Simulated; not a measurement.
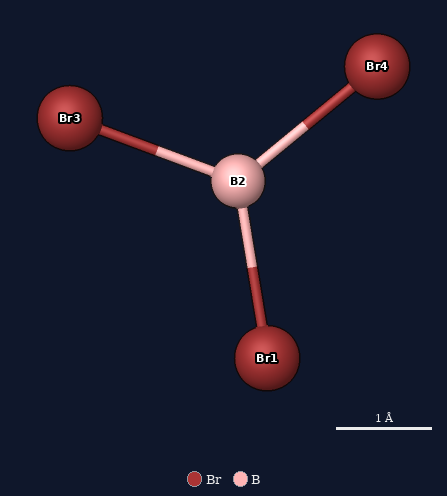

Fig. 1: The input geometry (ball-and-stick view, seen on its broad side; atoms are numbered from 1 in the order of the input). Bond lengths as drawn: B–Br 1.90 Å.

# Geometry relaxation, with input and output: BBr3

BBr3, SMILES BrB(Br)Br, computed with PBE0/def2-SVP, RKS.

The geometry comes from this level: PBE0-D4/def2-TZVP. Figures and captions count atoms from 1; the log counts them from 0 in places.

Input file
```yaml
crystal:
  periodic: [false, false, false]
  atoms:
    - {symbol: Br, position_ang: [-1.541210, -0.941020, 0.579090]}
    - {symbol: B, position_ang: [0.000010, 0.000000, -0.000000]}
    - {symbol: Br, position_ang: [1.704030, -0.448850, 0.700740]}
    - {symbol: Br, position_ang: [-0.162830, 1.389870, -1.279830]}
basis:
  gaussian: {orbitals: def2-SVP}
hamiltonian: {xc: {name: PBE0}}
relax: {}
```

Hardware: 1 thread of AMD EPYC (Zen 5), 32 GiB of memory available, shared host.

Run as:
```bash
dft run in.yaml --threads 1 --pin off --max-ram 3480MiB --events-out events.jsonl --progress --plain --runs-dir runs
```

What the program printed
```
The last accepted step is kept in runs//last_step.txt (removed where the run ends without a failure and the disk answers)
Functional definition: PBE0
  name "PBE0"
  parameter a = 0.25
  parameter kappa = 0.804
  parameter beta = 0.06672455060314922
  exchange = (1 - a)*pbe_x(kappa = kappa, mu = beta*pi^2/3) + a*exact_x
  correlation = pbe_c(beta = beta)
1148 factors; integrals over basis functions are off by at most 2.8e-4 eV
mean field evaluation 1: about -210766.8949 eV, gradient 7.8e0 eV
mean field evaluation 2: about -210766.9788 eV, gradient 3.9e0 eV
mean field evaluation 4: about -210767.0155 eV, gradient 2.6e-1 eV
mean field evaluation 8: about -210767.0354 eV, gradient 1.6e-2 eV
mean field -210767.03541337 eV, -7745.5456884138 hartree, gradient 7.0e-6 eV, S^2 0.000000; 0 other end points of the search recorded, 0 dependent functions left out
the calculation of the forces begins
reference -210767.03543508 eV, -7745.5456892113 hartree; 55, 55 occupied and 55, 55 virtual orbitals, 1148 factors
relax step   1: F+E_penalty+E_count = -210767.03541337 eV  Δ(F+E_penalty+E_count) = +0.000e0 eV  max|allowed force component| = 6.391e-2 eV/Å  Δτ_max = 0.0000 Å  (26 SCF iters, accepted)
these checks for a lower state are left out or cut short: starts, cluster_reference, orbital_swaps, neighbouring_geometries, increment
1148 factors; integrals over basis functions are off by at most 2.9e-4 eV
mean field evaluation 16: about -210767.0175 eV, gradient 3.2e-1 eV
mean field -210767.03571111 eV, -7745.5456993554 hartree, gradient 4.8e-6 eV, S^2 0.000000; 0 other end points of the search recorded, 0 dependent functions left out
the calculation of the forces begins
reference -210767.03573282 eV, -7745.5457001533 hartree; 55, 55 occupied and 55, 55 virtual orbitals, 1148 factors
relax step   2: F+E_penalty+E_count = -210767.03571111 eV  Δ(F+E_penalty+E_count) = -2.977e-4 eV  max|allowed force component| = 1.350e-2 eV/Å  Δτ_max = 0.0023 Å  (24 SCF iters, accepted)
these checks for a lower state are left out or cut short: starts, cluster_reference, orbital_swaps, neighbouring_geometries, increment
1148 factors; integrals over basis functions are off by at most 2.9e-4 eV
mean field -210767.03572506 eV, -7745.5456998680 hartree, gradient 6.1e-5 eV, S^2 0.000000; 0 other end points of the search recorded, 0 dependent functions left out
the calculation of the forces begins
reference -210767.03574677 eV, -7745.5457006660 hartree; 55, 55 occupied and 55, 55 virtual orbitals, 1148 factors
relax step   3: F+E_penalty+E_count = -210767.03572506 eV  Δ(F+E_penalty+E_count) = -1.395e-5 eV  max|allowed force component| = 2.709e-5 eV/Å  Δτ_max = 0.0006 Å  (19 SCF iters, accepted)
1148 factors; integrals over basis functions are off by at most 2.9e-4 eV
mean field evaluation 32: about -210766.9999 eV, gradient 2.4e0 eV
```

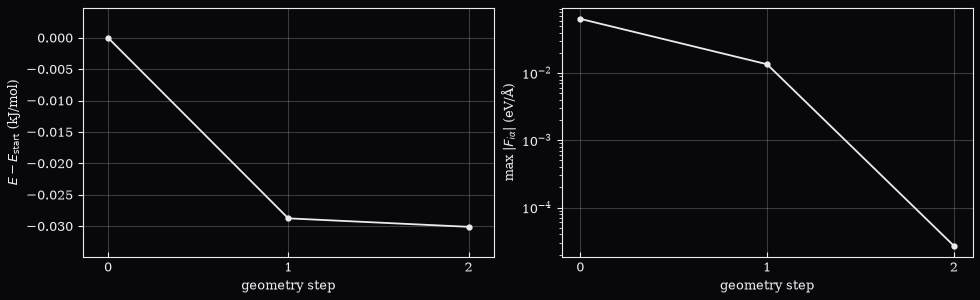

Fig. 2: Progress of the relaxation, step by step (the first geometry is step 0 here and step 1 in the log). After 2 geometry steps the energy has fallen by 0.03 kJ/mol. Largest force component: 0.064 eV/Å at the start, under 0.0001 eV/Å at the end. No atom moves by more than 0.005 Å after the best rigid fit.

```
mean field -210767.03572506 eV, -7745.5456998680 hartree, gradient 6.1e-5 eV, S^2 0.000000; 1 other end points of the search recorded, 0 dependent functions left out
the calculation of the forces begins
reference -210767.03574677 eV, -7745.5457006660 hartree; 55, 55 occupied and 55, 55 virtual orbitals, 1148 factors
Total energy: -210767.03574677 eV, -7745.5457006660 hartree
Atom 0 at    -1.543588    -0.942474     0.579986 Å, force    -0.000002    -0.000010     0.000008 eV/Å
Atom 1 at     0.000008     0.000003    -0.000003 Å, force    -0.000015     0.000004    -0.000006 eV/Å
Atom 2 at     1.706662    -0.449546     0.701825 Å, force     0.000027    -0.000021     0.000024 eV/Å
Atom 3 at    -0.163083     1.392018    -1.281808 Å, force    -0.000011     0.000027    -0.000026 eV/Å
Dipole moment:     0.000006     0.000003    -0.000001 e Å
```

Trajectory as extended XYZ (Å, eV, eV/Å), 3 frames, from step=1 to step=3
```
4
Properties=species:S:1:pos:R:3:forces:R:3 step=1 energy=-210767.03541
Br   -1.5412   -0.9410    0.5791   -0.0577  -0.0352   0.0217
B     0.0000    0.0000    0.0000   -0.0001   0.0001  -0.0001
Br    1.7040   -0.4489    0.7007    0.0639  -0.0169   0.0263
Br   -0.1628    1.3899   -1.2798   -0.0061   0.0520  -0.0479
4
Properties=species:S:1:pos:R:3:forces:R:3 step=2 energy=-210767.03571
Br   -1.5431   -0.9422    0.5798   -0.0122  -0.0074   0.0046
B     0.0000    0.0000    0.0000   -0.0001   0.0000   0.0000
Br    1.7061   -0.4494    0.7016    0.0135  -0.0035   0.0055
Br   -0.1630    1.3916   -1.2814   -0.0013   0.0109  -0.0101
4
Properties=species:S:1:pos:R:3:forces:R:3 step=3 energy=-210767.03572
Br   -1.5436   -0.9425    0.5800    0.0000   0.0000   0.0000
B     0.0000    0.0000    0.0000    0.0000   0.0000   0.0000
Br    1.7067   -0.4495    0.7018    0.0000   0.0000   0.0000
Br   -0.1631    1.3920   -1.2818    0.0000   0.0000   0.0000
```

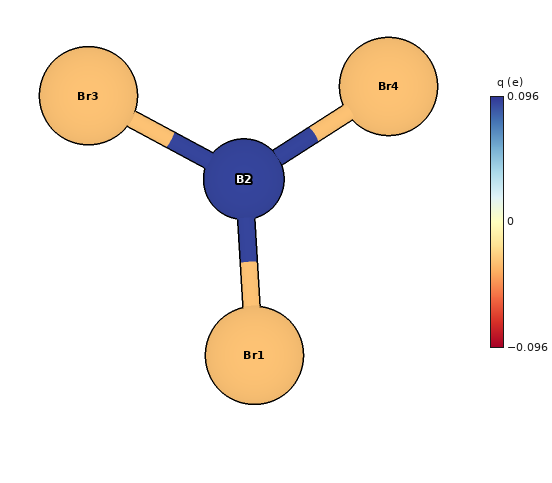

Fig. 3: Mulliken charges, as the colour of each atom (ball-and-stick view, seen at a tilt; atoms are numbered from 1 in the order of the input). By element: Br −0.03 and B +0.09 e.

Key numbers

| quantity | value |
| --- | --- |
| outcome | converged |
| total energy | −7745.545701 hartree |
| basis functions | 110 |
| largest force | 0.000 eV/Å |
| SCF solution under orbital rotations | stable |
| dipole moment | 0.00 D |
| wall time | 11 s |
| peak memory | 0.32 GiB |
